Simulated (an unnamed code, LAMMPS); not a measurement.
# A ladder of settings on ionic liquid Pyr13+ triflate with water at 450 K (143 atoms), part 3 of 4

Aim: see how far forces, energy, pressure and gap of ionic liquid Pyr13+ triflate with water at 450 K (143 atoms) move when the settings change, and what each change costs. A setting counts as converged where the r.m.s. difference of forces stays under 1 % of the r.m.s. force.

unnamed code; Kohn-Sham DFT, PBE+D3(BJ), PAW (set soft_2), plane waves.

The cell: 36 C, 4 N, 74 H, 13 O, 4 S and 12 F. The network of contacts between molecules at the start is that of the classical potential that made the cell. The density was typed from a rule of thumb and may lie off the real one at this temperature. The Brillouin zone is sampled at Γ only, in a cell whose shortest periodic width is 11 Å.

So far. Step 6 (Functional PBEsol+D3(BJ)): Forces differ from the reference by 152 meV/Å r.m.s., 13 % of their size; the pressure by -0.85 GPa and the gap by +0.072 eV. Step 7 (Functional RPBE+D3(BJ)): Forces differ from the reference by 82 meV/Å r.m.s., 7.1 % of their size; the pressure by +0.28 GPa and the gap by -0.035 eV.

### 8. Functional LDA (no dispersion)

LDA has no gradient correction and tends to overbind. Besides, the dispersion term is dropped.

This step: Kohn-Sham DFT, LDA, PAW (set soft_2), plane waves (unnamed code).

input.yaml

```yaml
crystal:
  lattice:
    - [11.38923, 0.0, 0.0]
    - [0.0, 11.38923, 0.0]
    - [0.0, 0.0, 11.38923]
  atoms:
    [... the 143 atom lines of step 3 ...]
kpoints:
  mp_grid: { grid: [1, 1, 1] }
hamiltonian:
  xc: lda
scf:
  occupations: { method: fixed }
output:
  forces: true
  stress: true
  populations: true
  dos:
    method: { smearing: { sigma: 0.15 } }
    de: 0.1
    projected: { site_lists: { C: [C], F: [F], H: [H], "N": ["N"], O: [O] } }
  eigenvalues: true
```

On the command line:

```sh
dft run input.yaml --threads 8 --pin off --max-ram 15872MiB --backend cpu --events-out ev --progress --plain --runs-dir out
```

Numbers of over 12 decimals in the logs are rounded to 6 here.

The log of the run:

```text
[...]
Crystal: 143 atoms, lattice volume = 1477.349 Å³
Basis set: ecut = 420 eV, 28887 PW (Γ)
Bands: 355, of which v1, the nominal top of the filled ones, is band 212 counted from 1 (211 counted from 0)
Symmetry: 1 space group operations
[...]
k-points: 1
[...]
SCF iter   1: F=—  HF=-31610.322420 eV  |F-HF|=—  |Δ(HF+E_count)|=         —  Δρ=9.83e-3  dr2=1.10e0  ethr=1.77e-3  ⟨swp⟩=5.0  Hψ=1324  notcnv=0  defer=136
[...]
SCF iter  10: F=—  HF=-31609.938205 eV  |F-HF|=—  |Δ(HF+E_count)|=   7.51e-7  Δρ=3.31e-6  dr2=1.67e-7  ethr=1.80e-10  ⟨swp⟩=2.0  Hψ=420  notcnv=0  defer=137
SCF iter  11: F=-31609.938206 eV  HF=-31609.938206 eV  |F-HF|=2.41e-8  |Δ(HF+E_count)|=   1.23e-7  Δρ=1.41e-6  dr2=3.15e-8  ethr=2.36e-11  ⟨swp⟩=16.0  Hψ=2434  notcnv=0
SCF 1 converged in 11 iterations: F = -31609.938206 eV  dr2 = 3.15e-8
[...]
SCF converged after 11 iterations
Free energy (F): -31609.938206 eV
[...]
Internal energy: -31609.938206 eV  (E = F + TS)
E sigma→0 (E₀):  -31609.938206 eV
Fermi energy:    -0.438769 eV
[...]
Σ components = -31609.938206   (vs F -31609.938206, Δ=0.00e0)
--- Forces (eV/Å), atoms counted from 1 ---
  atom   1  C     -0.73752960    -0.43890217    -0.54104800
  atom   2  C     -0.25151416    -0.20077814    -0.48885865
  atom   3  C     -2.71563024    -2.62484215     0.50692834
  atom   4  N     -0.94622172     1.69834470    -0.57916202
[...]
atom 143  H     -0.14431231     0.23480968     0.69846346
  max |Σ_I F_I| component: 1.65e-4 eV/Å
--- Stress (GPa, compression-positive) ---
        1.752136       0.161715      -0.602069
        0.161715       0.897643       0.270087
       -0.602069       0.270087       1.056601
  P = ⅓ Tr σ = 1.2355 GPa (12.355 kbar)
--- Band table (eV) ---
[...]
--- Löwdin populations: 143 sites ---
  site symbol       q [e]
     0      C      4.4867
     1      C      4.2703
     2      C      4.2202
[...]
142      H      0.6136
  spilling = 0.013631 (of n_electrons = 424.000000)
```

Run time: 4 s. Hardware: 8 threads of AMD EPYC 9R45, shared host; peak memory 1.8 GiB; 27 s of CPU time.

Keys that differ from the reference: hamiltonian.dispersion removed and hamiltonian.xc = "lda".

Forces differ from the reference by 305 meV/Å r.m.s., 27 % of their size; the pressure by -2.4 GPa and the gap by -0.11 eV.

### 9. Cutoff 500 eV

The basis is enlarged, to see how much basis error the reference still holds. It goes from 420 to 500 eV.

This step: Kohn-Sham DFT, PBE+D3(BJ), PAW (set soft_2), plane waves (unnamed code).

Edit input.yaml of step 8 so:

```diff
@@ -10,3 +10,4 @@
 hamiltonian:
-  xc: lda
+  xc: pbe
+  dispersion: d3bj
 scf:
@@ -16,3 +17,3 @@
   stress: true
-  populations: true
+  populations: intrinsic
   dos:
@@ -22 +23,3 @@
   eigenvalues: true
+basis:
+  ecutwfc: "500 eV"
```

The log of the run:

```text
[...]
Crystal: 143 atoms, lattice volume = 1477.349 Å³
Basis set: ecut = 500 eV, 37529 PW (Γ), exchange–correlation on 180×180×180 points (8 copies of the dense FFT grid, shifted against one another)
Bands: 355, of which v1, the nominal top of the filled ones, is band 212 counted from 1 (211 counted from 0)
Symmetry: 1 space group operations
[...]
k-points: 1
[...]
SCF iter   1: F=—  HF=-32431.084882 eV  |F-HF|=—  |Δ(HF+E_count)|=         —  Δρ=5.25e-3  dr2=5.17e-1  ethr=1.77e-3  ⟨swp⟩=5.0  Hψ=1322  notcnv=0  defer=136
[...]
SCF iter   9: F=—  HF=-32430.938525 eV  |F-HF|=—  |Δ(HF+E_count)|=   4.57e-7  Δρ=6.42e-6  dr2=5.41e-7  ethr=5.33e-10  ⟨swp⟩=2.0  Hψ=432  notcnv=0  defer=137
SCF iter  10: F=-32430.938525 eV  HF=-32430.938525 eV  |F-HF|=4.03e-8  |Δ(HF+E_count)|=   1.47e-7  Δρ=1.75e-6  dr2=5.10e-8  ethr=2.36e-11  ⟨swp⟩=17.0  Hψ=2568  notcnv=0
SCF 1 converged in 10 iterations: F = -32430.938525 eV  dr2 = 5.10e-8
[...]
SCF converged after 10 iterations
Free energy (F): -32430.938525 eV
[...]
Internal energy: -32430.938525 eV  (E = F + TS)
E sigma→0 (E₀):  -32430.938525 eV
Fermi energy:    -0.118186 eV
[...]
Σ components = -32430.938525   (vs F -32430.938525, Δ=0.00e0)
--- Forces (eV/Å), atoms counted from 1 ---
  atom   1  C     -0.73228686    -0.90064873    -0.07997264
  atom   2  C     -0.28155529    -0.41694935    -1.05719257
  atom   3  C     -2.40759119    -2.69782697     1.27393534
  atom   4  N     -0.99894964     1.63796943    -0.63745303
[...]
atom 143  H     -0.29245398     0.39135014     0.97488128
  max |Σ_I F_I| component: 8.46e-5 eV/Å
--- Stress (GPa, compression-positive) ---
        3.914970       0.017025      -0.621040
        0.017025       3.480050       0.456905
       -0.621040       0.456905       3.576964
  P = ⅓ Tr σ = 3.6573 GPa (36.573 kbar)
--- Band table (eV) ---
[...]
--- intrinsic populations: 143 sites ---
  site symbol       q [e]
     0      C      4.5171
     1      C      4.3014
     2      C      4.2475
[...]
142      H      0.6222
  spilling = -0.000000 (of n_electrons = 424.000000)
```

The job ended after 4.8 s (8 threads; peak memory 2.5 GiB; 34 s of CPU time).

Forces differ from the reference by 4.5 meV/Å r.m.s., 0.39 % of their size, within a tolerance of 1 %; the energy by -2.9 meV/atom.

### 10. Cutoff 200 eV

The basis is cut, and this run measures the price in accuracy. It goes from 420 to 200 eV.

Edit input.yaml of step 9 so:

```diff
@@ -17,5 +17,5 @@
   stress: true
-  populations: intrinsic
+  populations: true
   dos:
-    method: { smearing: { sigma: 0.15 } }
+    method: { smearing: { sigma: 0.1 } }
     de: 0.1
@@ -24,2 +24,2 @@
 basis:
-  ecutwfc: "500 eV"
+  ecutwfc: "200 eV"
```

The log of the run:

```text
Warning: basis.ecutwfc = 200 eV is below the records' recommended 420 eV, and the density's cutoff is lower with it unless basis.ecutrho_ratio is high enough to keep the records' density cutoff: compare with a run at a higher cutoff
[...]
Crystal: 143 atoms, lattice volume = 1477.349 Å³
Basis set: ecut = 200 eV, 9459 PW (Γ), exchange–correlation on 108×108×108 points (8 copies of the dense FFT grid, shifted against one another)
Bands: 355, of which v1, the nominal top of the filled ones, is band 212 counted from 1 (211 counted from 0)
Symmetry: 1 space group operations
[...]
k-points: 1
[...]
SCF iter   1: F=—  HF=-32143.088243 eV  |F-HF|=—  |Δ(HF+E_count)|=         —  Δρ=1.07e-1  dr2=5.96e1  ethr=1.77e-3  ⟨swp⟩=5.0  Hψ=1294  notcnv=0  defer=140
[...]
SCF iter  11: F=-32120.688467 eV  HF=-32120.688467 eV  |F-HF|=4.17e-9  |Δ(HF+E_count)|=   1.31e-8  Δρ=8.96e-7  dr2=1.03e-8  ethr=2.36e-11  ⟨swp⟩=16.0  Hψ=2205  notcnv=0
SCF 1 converged in 11 iterations: F = -32120.688467 eV  dr2 = 1.03e-8
[...]
SCF converged after 11 iterations
Free energy (F): -32120.688467 eV
[...]
Internal energy: -32120.688467 eV  (E = F + TS)
E sigma→0 (E₀):  -32120.688467 eV
Fermi energy:    -0.022536 eV
[...]
--- Forces (eV/Å), atoms counted from 1 ---
  atom   1  C     -0.54367637    -1.75091823     0.92901734
  atom   2  C     -0.32722253    -0.70744010    -2.53657682
  atom   3  C     -1.74121508    -2.25338994     2.62949346
  atom   4  N     -0.94146756     0.90328149    -0.50796890
  atom   5  C     -1.11258438     0.09981252    -2.08818622
  atom   6  C      0.52337681    -0.96535008     1.58933818
  atom   7  C     -1.52816108     1.68663949     0.26285377
  atom   8  C     -2.52771538    -1.35099168     0.05401951
  atom   9  C     -0.67766703     0.32261803    -3.02042119
  atom  10  H      0.60361662     0.16030049    -0.37974417
  atom  11  H      0.28258750     0.74895849     0.34838575
  atom  12  H     -1.03164119    -0.48835691     0.98497459
  atom  13  H     -0.26357331     0.06825310    -0.97018744
  atom  14  H      1.43596868    -0.08425981     0.06187528
[...]
atom 142  H     -0.36487345    -1.19827338    -1.49840108
  atom 143  H     -0.75401014     0.65207817     1.75802930
  max |Σ_I F_I| component: 9.49e-4 eV/Å
--- Stress (GPa, compression-positive) ---
        6.207693       0.022829      -0.836795
        0.022829       5.904213       0.537553
       -0.836795       0.537553       5.160415
  P = ⅓ Tr σ = 5.7574 GPa (57.574 kbar)
--- Band table (eV) ---
[...]
--- Löwdin populations: 143 sites ---
  site symbol       q [e]
     0      C      4.4539
     1      C      4.2467
     2      C      4.1905
[...]
142      H      0.5930
  spilling = 0.013659 (of n_electrons = 424.000000)
```

The job ended after 1.9 s (8 threads; peak memory 0.94 GiB; 13 s of CPU time).

The program notes that the cutoff lies under the one recommended for these potentials.

Forces differ from the reference by 545 meV/Å r.m.s., 47 % of their size, far over a tolerance of 1 %; the energy by +2167 meV/atom, the pressure by +2.1 GPa and the gap by -0.14 eV. The setting is coarser than the default on purpose.

### 11. Support functions high

With localised support functions most steps grow linearly with size, though the diagonalisation grows faster unless the density matrix is cut; this run measures error and cost at this size. Besides, the program derives a nominal cutoff of 795 eV for this run, against the reference's 420.

This step: Kohn-Sham DFT, PBE+D3(BJ), PAW (set soft_2), localised support functions (high) (unnamed code).

input.yaml, the sections that differ from step 10:

```yaml
scf:
  occupations: { method: fixed }
  eigensolver: { kind: { support_functions: { accuracy: high } } }
  max_iter: 150
output:
  forces: true
  stress: true
  populations: true
  dos:
    method: { smearing: { sigma: 0.08 } }
    de: 0.1
    projected: { site_lists: { C: [C], F: [F], H: [H], "N": ["N"], O: [O] } }
  eigenvalues: true
# crystal, kpoints, hamiltonian: as in step 10
# basis: removed
```

The log of the run:

```text
Warning: scf.eigensolver.kind.support_functions: disabling space-group detection — the functions' gradient is summed over unrotated k-points, so no spatial operation reduces the k-mesh or symmetrises the density; time reversal is kept, so that k and −k are solved as one point where they differ and the mesh holds both, and exact exchange and, on two spinor components, a DFT+U term hold to it where the run has them: [...]
Warning: basis.ecutwfc = 795 eV, auto-derived: no grid that the accuracy of the support functions lays serves the files at the lower one that their records recommend; a deck with other species or settings can derive another value
settings of this run that can trade accuracy for cost: scf.eigensolver.kind.support_functions [...]
[...]
Crystal: 143 atoms, lattice volume = 1477.349 Å³
Basis set: ecut = 795 eV, 75037 PW (Γ), exchange–correlation on 250×250×250 points (8 copies of the dense FFT grid, shifted against one another)
Bands: 255, of which v1, the nominal top of the filled ones, is band 212 counted from 1 (211 counted from 0)
Symmetry: 1 space group operations
k-points: 1
[...]
SCF iter   1: F=—  HF=-32469.277888 eV  |F-HF|=—  |Δ(HF+E_count)|=         —  Δρ=1.21e-1  dr2=2.20e2  ethr=1.00e-1
[...]
SCF iter  18: F=—  HF=-32431.161434 eV  |F-HF|=—  |Δ(HF+E_count)|=   4.58e-4  Δρ=1.51e-6  dr2=5.80e-8  ethr=3.24e-11  κ⁻¹=6.5e-5(r=7)
SCF iter  19: F=-32431.161699 eV  HF=-32431.161699 eV  |F-HF|=8.56e-9  |Δ(HF+E_count)|=   2.66e-4  Δρ=6.61e-7  dr2=1.22e-8  ethr=1.37e-11
SCF 1 converged in 19 iterations: F = -32431.164408 eV  dr2 = 1.22e-8
[...]
output.dos: on the support functions the solved levels are converged up to 6.623 eV from the Fermi level, so that the curves end at 6.125 eV, below the run's highest bands: a larger scf.n_extra_bands or scf.max_iter (beside forces or a stress its default or more) can extend them
SCF converged after 19 iterations
Stability not checked: this state was not tested for a lower state beside it, because the mixer in use, unlike msr1, does not test its closes by its own steps (another_mixer; see scf.mixing.algorithm and scf.lower_state_search)
Free energy (F): -32431.164408 eV
[...]
Internal energy: -32431.164408 eV  (E = F + TS)
E sigma→0 (E₀):  -32431.164408 eV
Fermi energy:    -0.118747 eV
[...]
Σ components = -32431.164408   (vs F -32431.164408, Δ=0.00e0)
--- Forces (eV/Å), atoms counted from 1 ---
  atom   1  C     -0.73272991    -0.90149180    -0.07919290
  atom   2  C     -0.28209934    -0.41721456    -1.05794039
  atom   3  C     -2.40778952    -2.69793127     1.27500523
  atom   4  N     -0.99881130     1.63843857    -0.63742952
[...]
atom 143  H     -0.29842610     0.39420415     0.98382023
  max |Σ_I F_I| component: 6.26e-4 eV/Å
--- Stress (GPa, compression-positive) ---
        3.895884       0.017970      -0.621791
        0.017970       3.460584       0.455510
       -0.621791       0.455510       3.554763
  P = ⅓ Tr σ = 3.6371 GPa (36.371 kbar)
--- Band table (eV) ---
[...]
--- Löwdin populations: 143 sites ---
  site symbol       q [e]
     0      C      4.4539
     1      C      4.2494
     2      C      4.1970
[...]
142      H      0.6137
  spilling = 0.014462 (of n_electrons = 424.000000)
[...]
```

Elapsed: 2.7 min, on 8 threads; peak memory 13 GiB.

The program notes that the band table was not solved further than the SCF left it and it switched symmetry off.

Keys that differ from the reference: support_functions.accuracy = "high" and scf.max_iter = 150.

Forces differ from the reference by 5.9 meV/Å r.m.s., 0.51 % of their size, within a tolerance of 1 %; the energy by -4.5 meV/atom and the pressure by -0.033 GPa. It took 2.7 min and 19 cycles; the reference's time can't be set against it, since the two runs asked for unlike analyses.

### 12. The ladder side by side

Each row is set against the plane-wave reference (Kohn-Sham DFT, PBE+D3(BJ), PAW (set soft_2), plane waves; r.m.s. force component 1.15 eV/Å). Energies are set beside the reference only for runs with its functional, potentials and electron count. The program adds a Pulay correction for the finite basis to its stress, so pressure follows the cutoff otherwise than in a code without one. Times are for 8 threads of AMD EPYC 9R45, shared host. The reference's time includes ELF and grids, which some other runs skip.

| run | Δ force, r.m.s. (meV/Å) | share of r.m.s. force (%) | Δ energy (meV/atom) | Δ pressure (GPa) | Δ gap (eV) | cycles | time | host memory (GiB) |
| --- | --- | --- | --- | --- | --- | --- | --- | --- |
| reference | - | - | - | - | - | 10 | 4.3 s | 2.0 |
| spin polarised § | 0.017 | 0.0014 | 0 | 0 | 0 | 12 | 4.8 s | 2.3 |
| JTH PAW set (1500 eV) | 33.1 | 2.87 | - | -0.0483 | 0.0102 | 13 | 37 s | 15 |
| functional PBEsol+D3(BJ) | 152 | 13.2 | - | -0.849 | 0.0725 | 10 | 3.9 s | 2.0 |
| functional RPBE+D3(BJ) | 82.3 | 7.14 | - | 0.281 | -0.0355 | 10 | 4 s | 2.0 |
| functional LDA (no dispersion) | 305 | 26.5 | - | -2.43 | -0.107 | 11 | 4 s | 1.8 |
| cutoff 500 eV | 4.50 | 0.391 | -2.90 | -0.013 | 2.0e-4 | 10 | 4.8 s | 2.5 |
| cutoff 200 eV | 545 | 47.3 | 2167 | 2.09 | -0.136 | 11 | 1.9 s | 0.94 |
| support functions high | 5.92 | 0.514 | -4.48 | -0.0332 | 1.0e-4 | 19 | 2.7 min | 13 |

§ No starting moments were typed, so this run doesn't test for magnetism.

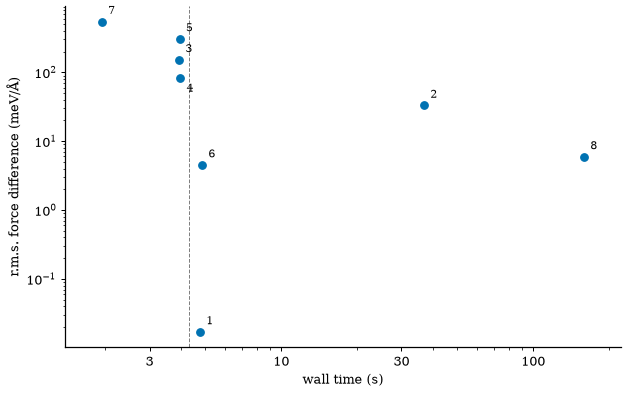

Force difference from the reference against wall time; the dashed line marks the reference's time. Points: 1 spin polarised; 2 JTH PAW set (1500 eV); 3 functional PBEsol+D3(BJ); 4 functional RPBE+D3(BJ); 5 functional LDA (no dispersion); 6 cutoff 500 eV; 7 cutoff 200 eV; 8 support functions high.

(Continued in part 4 of 4.)

[Logs are printed without paths, hosts, clocks, repeated set-up lines and the standing remarks that a program may print on its own settings, such as how far it seeks lower states.]

[Hosts, paths, dates, database ids (printed as entryN), source tags and the programs' standing remarks are cut or masked in the printed files.]
